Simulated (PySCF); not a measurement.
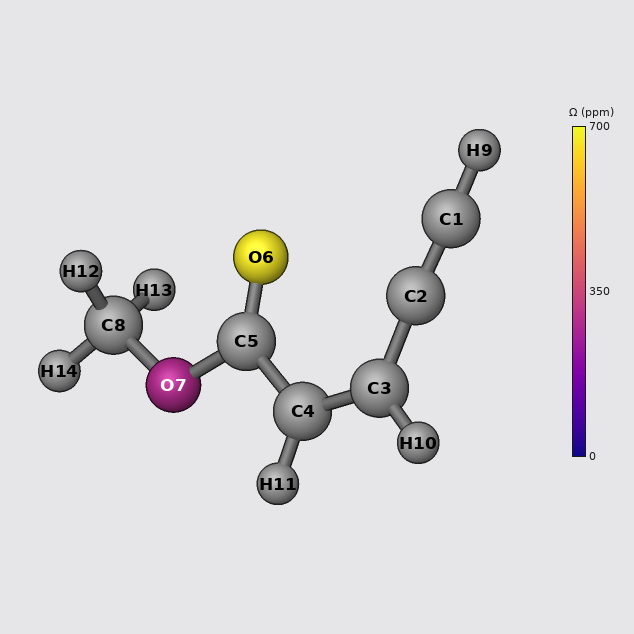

The O atoms are coloured by the span of their shielding tensor. Geometry: an end point of a reaction path computed with GFN2-xTB. Method: GIAO PBE0/pcSseg-1 NMR shielding, non-relativistic, gas phase (PySCF 2.14.0). Principal shieldings σ11 ≤ σ22 ≤ σ33, span Ω = σ33 − σ11, skew κ = 3(σiso − σ22)/Ω.

> Which O atom has the most anisotropic shielding?

O6, with a span of 674 ppm.

Give the shielding tensors of the O atoms.

```csv
atom,σ11,σ22,σ33,σiso,Ω,κ
O6,−351.4,−255.6,322.7,−94.8,674.1,0.72
O7,−46.6,215.6,240.2,136.4,286.8,−0.83
```

Shieldings and span in ppm.

The PBE0/pcSseg-1 NMR shielding run behind this (14 atoms in its input) took 20 s (wall time) on one thread of Arm Neoverse V1, with a peak memory of 0.74 GiB. The host was shared with other jobs.
